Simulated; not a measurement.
## Molecular dynamics of CH3BOSSn (part 1 of 5)

The run: molecular dynamics of CH3BOSSn. Method and program: RKS PBE0/def2-SVP.

It belongs to a series of runs on one base structure; here: dynamics from the highest image of the converged band. Figures and captions count atoms from 1; the log counts them from 0 in places.

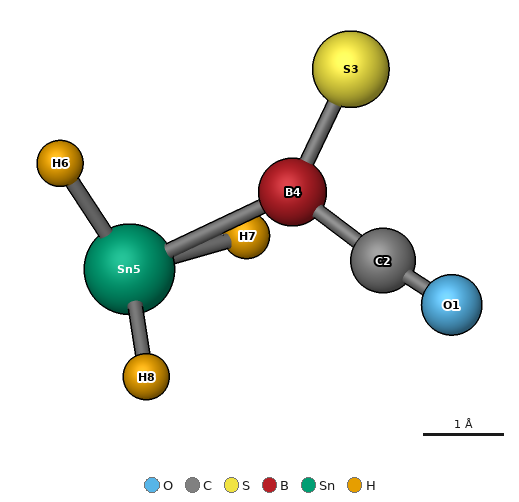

The input geometry (ball-and-stick view, seen at a tilt; atoms are numbered from 1 in the order of the input). Sticks mark near contacts. Bond lengths as drawn: B–C 1.53 Å, B–S 1.72 Å, B–Sn 2.40 Å, C–O 1.14 Å and H–Sn 1.70 to 1.75 Å.

## Input
```yaml
crystal:
  periodic: [false, false, false]
  atoms:
    - { symbol: O, position_ang: [0.820654, -2.340051, 1.369443] }
    - { symbol: C, position_ang: [0.724019, -1.385981, 0.754908] }
    - { symbol: S, position_ang: [2.394212, 0.297747, 0.009227] }
    - { symbol: B, position_ang: [0.703645, -0.039493, 0.032063] }
    - { symbol: Sn, position_ang: [-1.351098, 0.930003, -0.742929] }
    - { symbol: H, position_ang: [-0.770921, 2.493228, -0.431667] }
    - { symbol: H, position_ang: [-0.17396, -0.120109, -1.490606] }
    - { symbol: H, position_ang: [-2.254349, 0.107556, 0.443859] }
basis:
  gaussian: { orbitals: def2-SVP }
hamiltonian:
  xc: pbe0
md:
  timestep: 0.5
  n_steps: 119
  ensemble: nve
  temperature: 300.0
  initial_velocities: maxwell_boltzmann
  seed: 9658
```

Machine: 2 threads of Intel Xeon @ 2.50GHz (Skylake/Cascade Lake), 12 GiB of memory available, shared host.

Launch command:
```bash
dft run input.yaml --threads 2 --pin off --max-ram 3072MiB --backend cpu --events-out ev --progress --plain --runs-dir out
```

## What the program printed
```
Engine: dft, x86_64-unknown-linux-gnu
Functional definition: PBE0
  parameter a = 0.25
  parameter kappa = 0.804
  parameter beta = 0.06672455060314922
  exchange = (1 - a)*pbe_x(kappa = kappa, mu = beta*pi^2/3) + a*exact_x
  correlation = pbe_c(beta = beta)
1177 factors; integrals over basis functions are off by at most 3.1e-4 eV
mean field evaluation 1: about -20456.3731 eV, gradient 3.1e1 eV
mean field evaluation 2: about -20453.0869 eV, gradient 4.5e1 eV
mean field evaluation 4: about -20458.8979 eV, gradient 4.2e0 eV
mean field evaluation 8: about -20458.9945 eV, gradient 2.1e-1 eV
mean field evaluation 16: about -20458.9947 eV, gradient 1.8e-4 eV
mean field -20458.99471905 eV, -751.8541883205 hartree, gradient 6.7e-5 eV, S^2 0.000000; 0 other end points of the search recorded, 0 dependent functions left out
the calculation of the forces begins
reference -20458.99474470 eV, -751.8541892632 hartree; 30, 30 occupied and 71, 71 virtual orbitals, 1177 factors
md step     0: t =     0.00 fs  T =   300.0 K  F+E_penalty+E_count = -20458.99471905 eV  E_kin = 0.232668 eV  conserved = -20458.76205106 eV  (30 SCF iters)
these checks for a lower state are left out or cut short: starts, cluster_reference, orbital_swaps, neighbouring_geometries, increment
1177 factors; integrals over basis functions are off by at most 3.1e-4 eV
mean field -20458.99098741 eV, -751.8540511850 hartree, gradient 2.6e-5 eV, S^2 0.000000; 0 other end points of the search recorded, 0 dependent functions left out
the calculation of the forces begins
reference -20458.99101306 eV, -751.8540521277 hartree; 30, 30 occupied and 71, 71 virtual orbitals, 1177 factors
md step     1: t =     0.50 fs  T =   295.3 K  F+E_penalty+E_count = -20458.99098741 eV  E_kin = 0.228995 eV  conserved = -20458.76199239 eV  (38 SCF iters)
[... from here on the SCF iterations and repeated set-up lines of each step are left out, up to the last step ...]
md step     2: t =     1.00 fs  T =   281.9 K  F+E_penalty+E_count = -20458.98049543 eV  E_kin = 0.218603 eV  conserved = -20458.76189232 eV  (37 SCF iters)
md step     3: t =     1.50 fs  T =   261.7 K  F+E_penalty+E_count = -20458.96472354 eV  E_kin = 0.202956 eV  conserved = -20458.76176715 eV  (38 SCF iters)
md step     4: t =     2.00 fs  T =   237.2 K  F+E_penalty+E_count = -20458.94557976 eV  E_kin = 0.183947 eV  conserved = -20458.76163228 eV  (38 SCF iters)
md step     5: t =     2.50 fs  T =   211.0 K  F+E_penalty+E_count = -20458.92515439 eV  E_kin = 0.163653 eV  conserved = -20458.76150119 eV  (38 SCF iters)
md step     6: t =     3.00 fs  T =   185.8 K  F+E_penalty+E_count = -20458.90550060 eV  E_kin = 0.144115 eV  conserved = -20458.76138540 eV  (39 SCF iters)
md step     7: t =     3.50 fs  T =   164.0 K  F+E_penalty+E_count = -20458.88844789 eV  E_kin = 0.127154 eV  conserved = -20458.76129364 eV  (39 SCF iters)
md step     8: t =     4.00 fs  T =   147.3 K  F+E_penalty+E_count = -20458.87545428 eV  E_kin = 0.114222 eV  conserved = -20458.76123232 eV  (30 SCF iters)
md step     9: t =     4.50 fs  T =   137.1 K  F+E_penalty+E_count = -20458.86749913 eV  E_kin = 0.106294 eV  conserved = -20458.76120481 eV  (31 SCF iters)
md step    10: t =     5.00 fs  T =   133.9 K  F+E_penalty+E_count = -20458.86502222 eV  E_kin = 0.103810 eV  conserved = -20458.76121214 eV  (31 SCF iters)
md step    11: t =     5.50 fs  T =   137.5 K  F+E_penalty+E_count = -20458.86790793 eV  E_kin = 0.106655 eV  conserved = -20458.76125245 eV  (30 SCF iters)
md step    12: t =     6.00 fs  T =   147.2 K  F+E_penalty+E_count = -20458.87551471 eV  E_kin = 0.114193 eV  conserved = -20458.76132128 eV  (39 SCF iters)
md step    13: t =     6.50 fs  T =   161.6 K  F+E_penalty+E_count = -20458.88674404 eV  E_kin = 0.125331 eV  conserved = -20458.76141316 eV  (39 SCF iters)
md step    14: t =     7.00 fs  T =   178.7 K  F+E_penalty+E_count = -20458.90013730 eV  E_kin = 0.138617 eV  conserved = -20458.76152036 eV  (38 SCF iters)
md step    15: t =     7.50 fs  T =   196.5 K  F+E_penalty+E_count = -20458.91399904 eV  E_kin = 0.152364 eV  conserved = -20458.76163491 eV  (38 SCF iters)
md step    16: t =     8.00 fs  T =   212.5 K  F+E_penalty+E_count = -20458.92653586 eV  E_kin = 0.164789 eV  conserved = -20458.76174704 eV  (32 SCF iters)
md step    17: t =     8.50 fs  T =   224.6 K  F+E_penalty+E_count = -20458.93601634 eV  E_kin = 0.174171 eV  conserved = -20458.76184575 eV  (38 SCF iters)
md step    18: t =     9.00 fs  T =   230.8 K  F+E_penalty+E_count = -20458.94095089 eV  E_kin = 0.179032 eV  conserved = -20458.76191842 eV  (38 SCF iters)
md step    19: t =     9.50 fs  T =   229.9 K  F+E_penalty+E_count = -20458.94029193 eV  E_kin = 0.178340 eV  conserved = -20458.76195206 eV  (39 SCF iters)
md step    20: t =    10.00 fs  T =   221.4 K  F+E_penalty+E_count = -20458.93363860 eV  E_kin = 0.171705 eV  conserved = -20458.76193407 eV  (37 SCF iters)
md step    21: t =    10.50 fs  T =   205.7 K  F+E_penalty+E_count = -20458.92141783 eV  E_kin = 0.159561 eV  conserved = -20458.76185730 eV  (38 SCF iters)
md step    22: t =    11.00 fs  T =   184.7 K  F+E_penalty+E_count = -20458.90498152 eV  E_kin = 0.143258 eV  conserved = -20458.76172350 eV  (37 SCF iters)
md step    23: t =    11.50 fs  T =   161.2 K  F+E_penalty+E_count = -20458.88655707 eV  E_kin = 0.125009 eV  conserved = -20458.76154819 eV  (37 SCF iters)
md step    24: t =    12.00 fs  T =   138.8 K  F+E_penalty+E_count = -20458.86899130 eV  E_kin = 0.107631 eV  conserved = -20458.76136060 eV  (38 SCF iters)
md step    25: t =    12.50 fs  T =   121.3 K  F+E_penalty+E_count = -20458.85528386 eV  E_kin = 0.094084 eV  conserved = -20458.76119947 eV  (38 SCF iters)
md step    26: t =    13.00 fs  T =   112.0 K  F+E_penalty+E_count = -20458.84798344 eV  E_kin = 0.086880 eV  conserved = -20458.76110339 eV  (29 SCF iters)
md step    27: t =    13.50 fs  T =   112.8 K  F+E_penalty+E_count = -20458.84860055 eV  E_kin = 0.087503 eV  conserved = -20458.76109755 eV  (29 SCF iters)
md step    28: t =    14.00 fs  T =   123.8 K  F+E_penalty+E_count = -20458.85722581 eV  E_kin = 0.096041 eV  conserved = -20458.76118456 eV  (29 SCF iters)
md step    29: t =    14.50 fs  T =   143.3 K  F+E_penalty+E_count = -20458.87249045 eV  E_kin = 0.111147 eV  conserved = -20458.76134353 eV  (38 SCF iters)
md step    30: t =    15.00 fs  T =   168.1 K  F+E_penalty+E_count = -20458.89188499 eV  E_kin = 0.130348 eV  conserved = -20458.76153715 eV  (38 SCF iters)
md step    31: t =    15.50 fs  T =   194.2 K  F+E_penalty+E_count = -20458.91232597 eV  E_kin = 0.150601 eV  conserved = -20458.76172489 eV  (37 SCF iters)
md step    32: t =    16.00 fs  T =   217.8 K  F+E_penalty+E_count = -20458.93078239 eV  E_kin = 0.168908 eV  conserved = -20458.76187409 eV  (37 SCF iters)
md step    33: t =    16.50 fs  T =   235.7 K  F+E_penalty+E_count = -20458.94479047 eV  E_kin = 0.182824 eV  conserved = -20458.76196640 eV  (37 SCF iters)
md step    34: t =    17.00 fs  T =   246.0 K  F+E_penalty+E_count = -20458.95275684 eV  E_kin = 0.190759 eV  conserved = -20458.76199792 eV  (33 SCF iters)
md step    35: t =    17.50 fs  T =   247.6 K  F+E_penalty+E_count = -20458.95403972 eV  E_kin = 0.192064 eV  conserved = -20458.76197547 eV  (36 SCF iters)
md step    36: t =    18.00 fs  T =   241.0 K  F+E_penalty+E_count = -20458.94886015 eV  E_kin = 0.186948 eV  conserved = -20458.76191174 eV  (37 SCF iters)
md step    37: t =    18.50 fs  T =   227.3 K  F+E_penalty+E_count = -20458.93811639 eV  E_kin = 0.176296 eV  conserved = -20458.76182086 eV  (37 SCF iters)
md step    38: t =    19.00 fs  T =   208.2 K  F+E_penalty+E_count = -20458.92316834 eV  E_kin = 0.161453 eV  conserved = -20458.76171566 eV  (37 SCF iters)
md step    39: t =    19.50 fs  T =   185.7 K  F+E_penalty+E_count = -20458.90563520 eV  E_kin = 0.144029 eV  conserved = -20458.76160648 eV  (38 SCF iters)
md step    40: t =    20.00 fs  T =   162.1 K  F+E_penalty+E_count = -20458.88722661 eV  E_kin = 0.125725 eV  conserved = -20458.76150158 eV  (38 SCF iters)
md step    41: t =    20.50 fs  T =   139.5 K  F+E_penalty+E_count = -20458.86960657 eV  E_kin = 0.108200 eV  conserved = -20458.76140683 eV  (38 SCF iters)
md step    42: t =    21.00 fs  T =   119.9 K  F+E_penalty+E_count = -20458.85428577 eV  E_kin = 0.092958 eV  conserved = -20458.76132812 eV  (38 SCF iters)
md step    43: t =    21.50 fs  T =   104.8 K  F+E_penalty+E_count = -20458.84252668 eV  E_kin = 0.081257 eV  conserved = -20458.76126978 eV  (31 SCF iters)
md step    44: t =    22.00 fs  T =    95.4 K  F+E_penalty+E_count = -20458.83526296 eV  E_kin = 0.074026 eV  conserved = -20458.76123662 eV  (29 SCF iters)
md step    45: t =    22.50 fs  T =    92.6 K  F+E_penalty+E_count = -20458.83302603 eV  E_kin = 0.071794 eV  conserved = -20458.76123176 eV  (30 SCF iters)
md step    46: t =    23.00 fs  T =    96.2 K  F+E_penalty+E_count = -20458.83589161 eV  E_kin = 0.074634 eV  conserved = -20458.76125741 eV  (30 SCF iters)
md step    47: t =    23.50 fs  T =   105.9 K  F+E_penalty+E_count = -20458.84344985 eV  E_kin = 0.082137 eV  conserved = -20458.76131311 eV  (29 SCF iters)
md step    48: t =    24.00 fs  T =   120.5 K  F+E_penalty+E_count = -20458.85481350 eV  E_kin = 0.093417 eV  conserved = -20458.76139640 eV  (38 SCF iters)
md step    49: t =    24.50 fs  T =   138.2 K  F+E_penalty+E_count = -20458.86866717 eV  E_kin = 0.107165 eV  conserved = -20458.76150169 eV  (37 SCF iters)
md step    50: t =    25.00 fs  T =   157.0 K  F+E_penalty+E_count = -20458.88336409 eV  E_kin = 0.121744 eV  conserved = -20458.76162009 eV  (37 SCF iters)
md step    51: t =    25.50 fs  T =   174.5 K  F+E_penalty+E_count = -20458.89707114 eV  E_kin = 0.135331 eV  conserved = -20458.76173992 eV  (36 SCF iters)
md step    52: t =    26.00 fs  T =   188.4 K  F+E_penalty+E_count = -20458.90795933 eV  E_kin = 0.146113 eV  conserved = -20458.76184673 eV  (37 SCF iters)
md step    53: t =    26.50 fs  T =   196.6 K  F+E_penalty+E_count = -20458.91443504 eV  E_kin = 0.152511 eV  conserved = -20458.76192415 eV  (32 SCF iters)
md step    54: t =    27.00 fs  T =   197.8 K  F+E_penalty+E_count = -20458.91539725 eV  E_kin = 0.153442 eV  conserved = -20458.76195553 eV  (37 SCF iters)
md step    55: t =    27.50 fs  T =   191.6 K  F+E_penalty+E_count = -20458.91049157 eV  E_kin = 0.148564 eV  conserved = -20458.76192742 eV  (36 SCF iters)
md step    56: t =    28.00 fs  T =   178.5 K  F+E_penalty+E_count = -20458.90030883 eV  E_kin = 0.138475 eV  conserved = -20458.76183364 eV  (36 SCF iters)
md step    57: t =    28.50 fs  T =   160.9 K  F+E_penalty+E_count = -20458.88646022 eV  E_kin = 0.124780 eV  conserved = -20458.76168068 eV  (37 SCF iters)
md step    58: t =    29.00 fs  T =   141.8 K  F+E_penalty+E_count = -20458.87145602 eV  E_kin = 0.109965 eV  conserved = -20458.76149100 eV  (37 SCF iters)
md step    59: t =    29.50 fs  T =   125.1 K  F+E_penalty+E_count = -20458.85834619 eV  E_kin = 0.097046 eV  conserved = -20458.76130021 eV  (37 SCF iters)
md step    60: t =    30.00 fs  T =   114.8 K  F+E_penalty+E_count = -20458.85015832 eV  E_kin = 0.089008 eV  conserved = -20458.76115051 eV  (36 SCF iters)
md step    61: t =    30.50 fs  T =   113.7 K  F+E_penalty+E_count = -20458.84925196 eV  E_kin = 0.088175 eV  conserved = -20458.76107706 eV  (31 SCF iters)
md step    62: t =    31.00 fs  T =   123.4 K  F+E_penalty+E_count = -20458.85678311 eV  E_kin = 0.095687 eV  conserved = -20458.76109614 eV  (30 SCF iters)
md step    63: t =    31.50 fs  T =   143.5 K  F+E_penalty+E_count = -20458.87245915 eV  E_kin = 0.111260 eV  conserved = -20458.76119882 eV  (37 SCF iters)
md step    64: t =    32.00 fs  T =   171.9 K  F+E_penalty+E_count = -20458.89467280 eV  E_kin = 0.133318 eV  conserved = -20458.76135489 eV  (36 SCF iters)
md step    65: t =    32.50 fs  T =   205.6 K  F+E_penalty+E_count = -20458.92095983 eV  E_kin = 0.159436 eV  conserved = -20458.76152386 eV  (36 SCF iters)
md step    66: t =    33.00 fs  T =   241.0 K  F+E_penalty+E_count = -20458.94861620 eV  E_kin = 0.186947 eV  conserved = -20458.76166875 eV  (37 SCF iters)
md step    67: t =    33.50 fs  T =   275.3 K  F+E_penalty+E_count = -20458.97527691 eV  E_kin = 0.213513 eV  conserved = -20458.76176434 eV  (37 SCF iters)
md step    68: t =    34.00 fs  T =   306.3 K  F+E_penalty+E_count = -20458.99931806 eV  E_kin = 0.237517 eV  conserved = -20458.76180066 eV  (37 SCF iters)
md step    69: t =    34.50 fs  T =   333.0 K  F+E_penalty+E_count = -20459.02003016 eV  E_kin = 0.258249 eV  conserved = -20458.76178080 eV  (37 SCF iters)
md step    70: t =    35.00 fs  T =   355.7 K  F+E_penalty+E_count = -20459.03759308 eV  E_kin = 0.275878 eV  conserved = -20458.76171539 eV  (37 SCF iters)
md step    71: t =    35.50 fs  T =   375.6 K  F+E_penalty+E_count = -20459.05292591 eV  E_kin = 0.291308 eV  conserved = -20458.76161794 eV  (33 SCF iters)
md step    72: t =    36.00 fs  T =   394.5 K  F+E_penalty+E_count = -20459.06748465 eV  E_kin = 0.305983 eV  conserved = -20458.76150140 eV  (38 SCF iters)
md step    73: t =    36.50 fs  T =   414.8 K  F+E_penalty+E_count = -20459.08306241 eV  E_kin = 0.321686 eV  conserved = -20458.76137662 eV  (38 SCF iters)
md step    74: t =    37.00 fs  T =   438.9 K  F+E_penalty+E_count = -20459.10161818 eV  E_kin = 0.340366 eV  conserved = -20458.76125223 eV  (37 SCF iters)
md step    75: t =    37.50 fs  T =   469.3 K  F+E_penalty+E_count = -20459.12513708 eV  E_kin = 0.364002 eV  conserved = -20458.76113539 eV  (38 SCF iters)
md step    76: t =    38.00 fs  T =   508.6 K  F+E_penalty+E_count = -20459.15550963 eV  E_kin = 0.394476 eV  conserved = -20458.76103315 eV  (38 SCF iters)
md step    77: t =    38.50 fs  T =   558.9 K  F+E_penalty+E_count = -20459.19441322 eV  E_kin = 0.433459 eV  conserved = -20458.76095445 eV  (38 SCF iters)
md step    78: t =    39.00 fs  T =   621.8 K  F+E_penalty+E_count = -20459.24317904 eV  E_kin = 0.482270 eV  conserved = -20458.76090880 eV  (37 SCF iters)
md step    79: t =    39.50 fs  T =   698.5 K  F+E_penalty+E_count = -20459.30264551 eV  E_kin = 0.541739 eV  conserved = -20458.76090618 eV  (37 SCF iters)
md step    80: t =    40.00 fs  T =   789.2 K  F+E_penalty+E_count = -20459.37300515 eV  E_kin = 0.612049 eV  conserved = -20458.76095619 eV  (37 SCF iters)
md step    81: t =    40.50 fs  T =   893.0 K  F+E_penalty+E_count = -20459.45366691 eV  E_kin = 0.692601 eV  conserved = -20458.76106582 eV  (37 SCF iters)
md step    82: t =    41.00 fs  T =  1008.2 K  F+E_penalty+E_count = -20459.54316674 eV  E_kin = 0.781931 eV  conserved = -20458.76123538 eV  (37 SCF iters)
md step    83: t =    41.50 fs  T =  1131.7 K  F+E_penalty+E_count = -20459.63916827 eV  E_kin = 0.877710 eV  conserved = -20458.76145817 eV  (37 SCF iters)
md step    84: t =    42.00 fs  T =  1259.5 K  F+E_penalty+E_count = -20459.73857521 eV  E_kin = 0.976856 eV  conserved = -20458.76171891 eV  (37 SCF iters)
md step    85: t =    42.50 fs  T =  1387.1 K  F+E_penalty+E_count = -20459.83776230 eV  E_kin = 1.075766 eV  conserved = -20458.76199635 eV  (37 SCF iters)
md step    86: t =    43.00 fs  T =  1509.4 K  F+E_penalty+E_count = -20459.93289992 eV  E_kin = 1.170636 eV  conserved = -20458.76226394 eV  (37 SCF iters)
md step    87: t =    43.50 fs  T =  1621.9 K  F+E_penalty+E_count = -20460.02034932 eV  E_kin = 1.257856 eV  conserved = -20458.76249327 eV  (37 SCF iters)
md step    88: t =    44.00 fs  T =  1720.6 K  F+E_penalty+E_count = -20460.09707663 eV  E_kin = 1.334416 eV  conserved = -20458.76266040 eV  (37 SCF iters)
md step    89: t =    44.50 fs  T =  1802.9 K  F+E_penalty+E_count = -20460.16100503 eV  E_kin = 1.398257 eV  conserved = -20458.76274763 eV  (30 SCF iters)
md step    90: t =    45.00 fs  T =  1867.7 K  F+E_penalty+E_count = -20460.21125691 eV  E_kin = 1.448507 eV  conserved = -20458.76275017 eV  (38 SCF iters)
md step    91: t =    45.50 fs  T =  1915.4 K  F+E_penalty+E_count = -20460.24820862 eV  E_kin = 1.485529 eV  conserved = -20458.76267962 eV  (37 SCF iters)
md step    92: t =    46.00 fs  T =  1947.9 K  F+E_penalty+E_count = -20460.27330777 eV  E_kin = 1.510748 eV  conserved = -20458.76255957 eV  (36 SCF iters)
md step    93: t =    46.50 fs  T =  1968.0 K  F+E_penalty+E_count = -20460.28869695 eV  E_kin = 1.526273 eV  conserved = -20458.76242393 eV  (37 SCF iters)
md step    94: t =    47.00 fs  T =  1978.4 K  F+E_penalty+E_count = -20460.29669770 eV  E_kin = 1.534388 eV  conserved = -20458.76230969 eV  (37 SCF iters)
md step    95: t =    47.50 fs  T =  1981.8 K  F+E_penalty+E_count = -20460.29926633 eV  E_kin = 1.537023 eV  conserved = -20458.76224368 eV  (36 SCF iters)
md step    96: t =    48.00 fs  T =  1979.7 K  F+E_penalty+E_count = -20460.29759236 eV  E_kin = 1.535356 eV  conserved = -20458.76223620 eV  (37 SCF iters)
md step    97: t =    48.50 fs  T =  1972.3 K  F+E_penalty+E_count = -20460.29194820 eV  E_kin = 1.529670 eV  conserved = -20458.76227847 eV  (37 SCF iters)
md step    98: t =    49.00 fs  T =  1959.2 K  F+E_penalty+E_count = -20460.28181529 eV  E_kin = 1.519466 eV  conserved = -20458.76234902 eV  (36 SCF iters)
md step    99: t =    49.50 fs  T =  1939.0 K  F+E_penalty+E_count = -20460.26621078 eV  E_kin = 1.503790 eV  conserved = -20458.76242095 eV  (37 SCF iters)
md step   100: t =    50.00 fs  T =  1910.4 K  F+E_penalty+E_count = -20460.24409327 eV  E_kin = 1.481623 eV  conserved = -20458.76247041 eV  (37 SCF iters)
md step   101: t =    50.50 fs  T =  1872.5 K  F+E_penalty+E_count = -20460.21472238 eV  E_kin = 1.452239 eV  conserved = -20458.76248372 eV  (36 SCF iters)
md step   102: t =    51.00 fs  T =  1825.0 K  F+E_penalty+E_count = -20460.17787979 eV  E_kin = 1.415422 eV  conserved = -20458.76245732 eV  (37 SCF iters)
md step   103: t =    51.50 fs  T =  1768.5 K  F+E_penalty+E_count = -20460.13393579 eV  E_kin = 1.371540 eV  conserved = -20458.76239588 eV  (37 SCF iters)
md step   104: t =    52.00 fs  T =  1703.9 K  F+E_penalty+E_count = -20460.08378689 eV  E_kin = 1.321477 eV  conserved = -20458.76230976 eV  (37 SCF iters)
md step   105: t =    52.50 fs  T =  1633.0 K  F+E_penalty+E_count = -20460.02870928 eV  E_kin = 1.266499 eV  conserved = -20458.76221078 eV  (37 SCF iters)
md step   106: t =    53.00 fs  T =  1557.7 K  F+E_penalty+E_count = -20459.97018492 eV  E_kin = 1.208076 eV  conserved = -20458.76210894 eV  (30 SCF iters)
md step   107: t =    53.50 fs  T =  1479.9 K  F+E_penalty+E_count = -20459.90974076 eV  E_kin = 1.147727 eV  conserved = -20458.76201387 eV  (35 SCF iters)
md step   108: t =    54.00 fs  T =  1401.4 K  F+E_penalty+E_count = -20459.84880799 eV  E_kin = 1.086876 eV  conserved = -20458.76193197 eV  (35 SCF iters)
md step   109: t =    54.50 fs  T =  1323.9 K  F+E_penalty+E_count = -20459.78862050 eV  E_kin = 1.026754 eV  conserved = -20458.76186633 eV  (36 SCF iters)
md step   110: t =    55.00 fs  T =  1248.6 K  F+E_penalty+E_count = -20459.73015562 eV  E_kin = 0.968337 eV  conserved = -20458.76181906 eV  (36 SCF iters)
md step   111: t =    55.50 fs  T =  1176.3 K  F+E_penalty+E_count = -20459.67410106 eV  E_kin = 0.912311 eV  conserved = -20458.76179039 eV  (36 SCF iters)
md step   112: t =    56.00 fs  T =  1107.7 K  F+E_penalty+E_count = -20459.62084853 eV  E_kin = 0.859069 eV  conserved = -20458.76177933 eV  (36 SCF iters)
md step   113: t =    56.50 fs  T =  1042.8 K  F+E_penalty+E_count = -20459.57051240 eV  E_kin = 0.808730 eV  conserved = -20458.76178272 eV  (36 SCF iters)
md step   114: t =    57.00 fs  T =   981.5 K  F+E_penalty+E_count = -20459.52297673 eV  E_kin = 0.761180 eV  conserved = -20458.76179659 eV  (36 SCF iters)
md step   115: t =    57.50 fs  T =   923.4 K  F+E_penalty+E_count = -20459.47796434 eV  E_kin = 0.716150 eV  conserved = -20458.76181483 eV  (36 SCF iters)
md step   116: t =    58.00 fs  T =   868.2 K  F+E_penalty+E_count = -20459.43513420 eV  E_kin = 0.673304 eV  conserved = -20458.76183016 eV  (36 SCF iters)
md step   117: t =    58.50 fs  T =   815.4 K  F+E_penalty+E_count = -20459.39420047 eV  E_kin = 0.632366 eV  conserved = -20458.76183439 eV  (36 SCF iters)
```

Timing: the PBE0/def2-SVP dynamics run behind this (8 atoms in its input) took 8.2 min on 2 threads of Intel Xeon Platinum 8259CL (Skylake/Cascade Lake). The machine was shared with other jobs. The program was a development build.
